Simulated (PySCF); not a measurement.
## Run report: Si2N2H6O, NMR shielding calculation

System: Si2N2H6O, SMILES O[SiH]1N[SiH2]N1.
Method: GIAO PBE0/pcSseg-1 NMR shielding, non-relativistic, gas phase (PySCF 2.14.0).

The geometry comes from this level: GFN2-xTB. Figures and captions count atoms from 1; the log counts them from 0 in places.

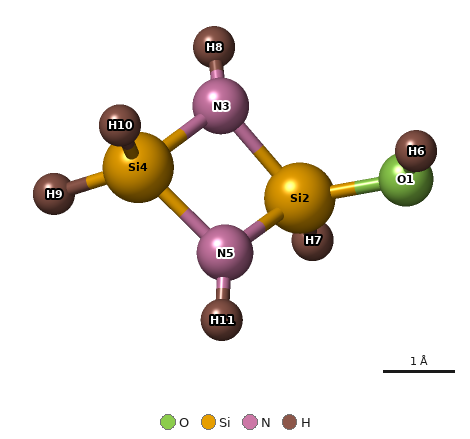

Figure 1. The input geometry (ball-and-stick view, seen at a tilt; atoms are numbered from 1 in the order of the input).

### Input file
```
{"job": {"kind": "nmr", "xc": "PBE0", "basis": "pcSseg-1"}, "charge": 0, "multiplicity": 1}
O      2.331168    -0.358620     0.379678
Si     1.006118     0.127257    -0.411972
N     -0.154395     1.058722     0.493565
Si    -1.516909     0.030476     0.163301
N     -0.306293    -1.012687    -0.522381
H      2.234530    -0.770913     1.234775
H      1.541392     0.687907    -1.635427
H     -0.122495     2.013847     0.796351
H     -2.474317     0.569545    -0.799651
H     -2.127482    -0.514338     1.372068
H     -0.405893    -1.828526    -1.096271
```

The first line tells a small driver script what to run in PySCF; the rest is the geometry in Å.

Launch command:
```bash
OMP_NUM_THREADS=1 python <driver script> task.json out
```

### Log
```
coarse grid: 10184 points
cycle   1  E = -766.7803152989  dE =  7.242e-01  |g| = 8.928e-01  |ddm| = 3.146e+00
cycle   2  E = -766.6145180651  dE =  1.658e-01  |g| = 1.273e+00  |ddm| = 1.584e+00
cycle   3  E = -766.9304051882  dE = -3.159e-01  |g| = 5.829e-02  |ddm| = 1.040e+00
cycle   4  E = -766.9308507904  dE = -4.456e-04  |g| = 3.568e-02  |ddm| = 6.255e-02
cycle   5  E = -766.9310765775  dE = -2.258e-04  |g| = 9.074e-03  |ddm| = 3.124e-02
cycle   6  E = -766.9310930540  dE = -1.648e-05  |g| = 8.017e-04  |ddm| = 7.925e-03
cycle   7  E = -766.9310931819  dE = -1.279e-07  |g| = 2.340e-04  |ddm| = 1.021e-03
final grid: 89280 points
cycle   8  E = -766.9628689860  dE = -1.044e-05  |g| = 8.399e-03  |ddm| = 1.379e-02
cycle   9  E = -766.9628489431  dE =  2.004e-05  |g| = 1.313e-02  |ddm| = 1.529e-02
cycle  10  E = -766.9628825659  dE = -3.362e-05  |g| = 3.697e-04  |ddm| = 9.482e-03
cycle  11  E = -766.9628825799  dE = -1.402e-08  |g| = 1.929e-04  |ddm| = 3.377e-04
cycle  12  E = -766.9628825865  dE = -6.581e-09  |g| = 4.216e-05  |ddm| = 1.594e-04
cycle  13  E = -766.9628825868  dE = -3.135e-10  |g| = 4.062e-06  |ddm| = 3.190e-05
```

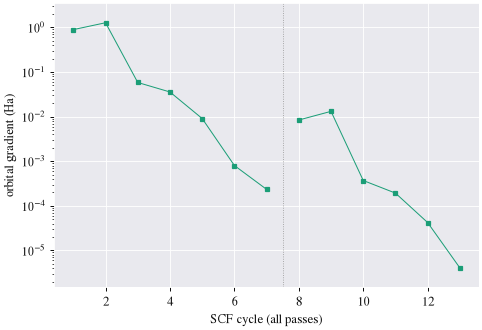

Figure 2. Convergence of the self-consistent field: orbital gradient against the SCF cycle. The dotted line marks the change from a coarse to the final integration grid. The first 7 cycles use a coarse grid, the final grid takes over at cycle 8, and the field converges after 13 cycles in all.

```
converged SCF energy = -766.9628825868

GIAO shielding tensors (ppm)
atom      isotropic    diamagn.    paramagn.     s11        s22        s33       span
  0 O      252.108     388.132    -136.024    218.895    248.707    288.723     69.828
  1 Si     386.597     880.047    -493.450    378.140    381.999    399.653     21.514
  2 N      232.368     325.352     -92.984    193.035    217.075    286.994     93.959
  3 Si     382.651     880.651    -498.000    354.568    390.273    403.114     48.546
  4 N      232.410     325.339     -92.929    192.999    217.163    287.069     94.071
  5 H       28.889      31.821      -2.932     21.812     24.020     40.836     19.024
  6 H       26.715      29.268      -2.553     22.530     24.540     33.075     10.546
  7 H       31.396      32.656      -1.260     24.228     25.799     44.162     19.935
  8 H       26.220      29.301      -3.081     22.934     24.008     31.718      8.784
  9 H       26.199      29.562      -3.363     22.833     23.276     32.486      9.653
 10 H       31.401      32.651      -1.250     24.232     25.805     44.166     19.934
```

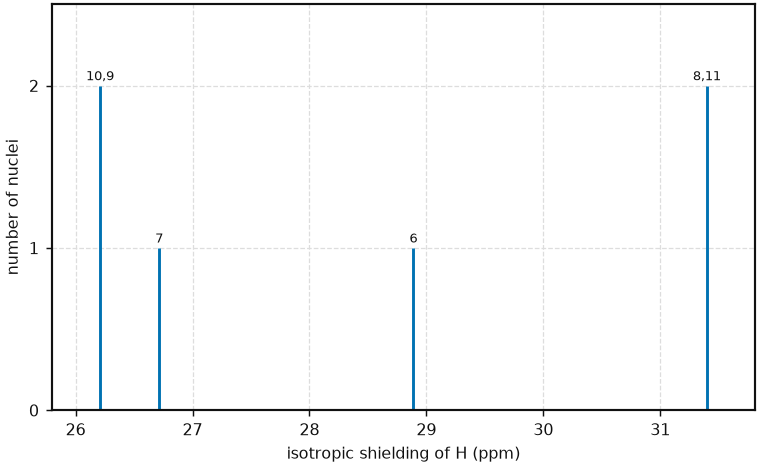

Figure 3. Isotropic shieldings of the hydrogen nuclei in this fixed geometry, labelled by atom number; shielding grows to the right, so chemical shift grows to the left. The least shielded is H10 (26.2 ppm), the most shielded H11 (31.4 ppm).

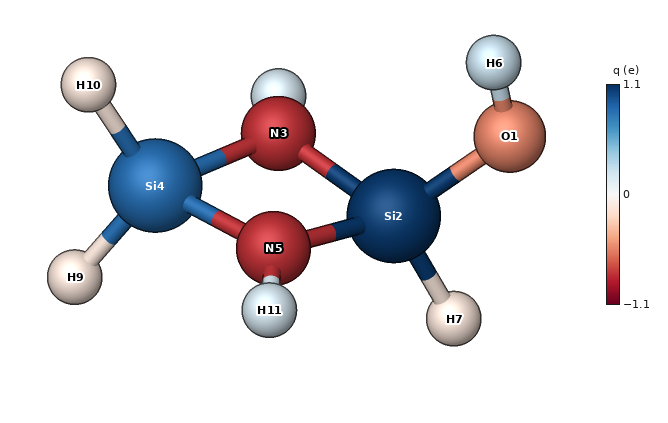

Figure 4. Mulliken charges, as the colour of each atom (ball-and-stick view, seen at a tilt; atoms are numbered from 1 in the order of the input; Mulliken charges depend strongly on the basis). By element: O −0.53, Si +0.85 to +1.05, N −0.80 and H −0.13 to +0.24 e.

### Results in brief

```json
{"quantity": "outcome", "value": "converged"}
{"quantity": "total energy", "value": "−766.962883 hartree"}
{"quantity": "HOMO", "value": "−6.97 eV"}
{"quantity": "LUMO", "value": "0.23 eV"}
{"quantity": "dipole moment", "value": "1.15 D"}
{"quantity": "isotropic shielding, O", "value": "252.1 ppm"}
{"quantity": "isotropic shielding, Si", "value": "382.7 to 386.6 ppm"}
{"quantity": "isotropic shielding, N", "value": "232.4 ppm"}
{"quantity": "isotropic shielding, H", "value": "26.2 to 31.4 ppm"}
{"quantity": "hardware", "value": "1 CPU thread, shared host"}
{"quantity": "wall time", "value": "7.7 s"}
{"quantity": "peak memory", "value": "0.64 GiB"}
```

Hardware used: one thread of Intel Xeon 6975P-C. The machine was shared with other jobs.
